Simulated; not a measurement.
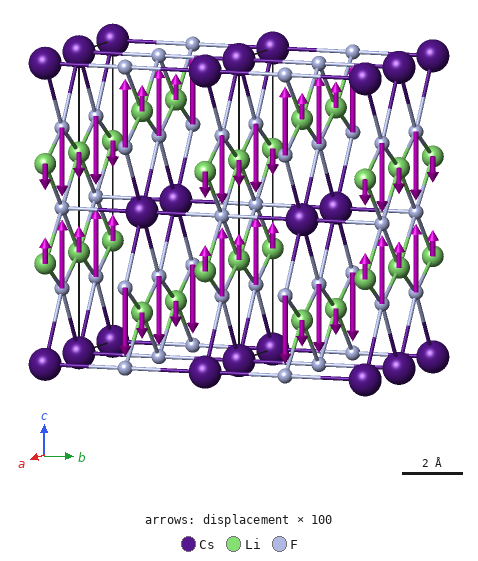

A relaxation of a crystal of CsLi$_{2}$F$_{3}$ (built on the NaPr2Se3-71 type type). The starting structure is drawn; purple arrows show the displacements (the part carried along by the change of the cell is left out), 100 times their true length.

Style: ball-and-stick. Shown: the conventional cell (2 times the calculation's cell), repeated 2 × 2 × 1 with one cell outlined, slightly off an axis. Lengths and directions refer to the drawn axes.

These are results of DFT, r2SCAN+rVV10, plane waves, PAW, not measurements. Settings: plane-wave cutoff 500 eV; k-point mesh 8 × 8 × 8; occupations fermi dirac; smearing width 0.03 eV; no spin polarisation; cell and atoms relaxed; force threshold 0.01 eV/Å; at most 120 steps.

Q: What happened in the run?

A: Over 3 accepted moves (5 points after the start) the energy falls by 3.4 meV per cell of the calculation. Largest force component: 0.11 eV/Å at the start, 0.0022 eV/Å at the end. The pressure goes from −0.01 to 0.00 GPa. The line search rejected the trial step at point 1 of the run. At 1 point the geometry stayed and the basis and grid were re-selected for the new cell (energy shift of 0.1 meV per cell of the calculation at most each time). The largest moves relative to the cell, 0.023 Å, are those of F atoms. By element the largest moves are F 0.023 Å, Li 0.009 Å. Cs stays in place. Cell: a 3.185 → 3.189 Å (+0.1 %), b 5.704 → 5.670 Å (−0.6 %), c 10.121 → 10.127 Å (+0.1 %). Volume −0.4 %. Near-neighbour distances that change, for instance: Cs–F 2.848 → 2.870 Å, Cs–F 2.852 → 2.835 Å, Cs–Li 3.385 → 3.395 Å, F–Li 1.893 → 1.887 Å. The space group stays Immm (No. 71). Cost: 100 s on 2 threads of Arm Neoverse V2, with other jobs on the host, peak memory 1.1 GiB.
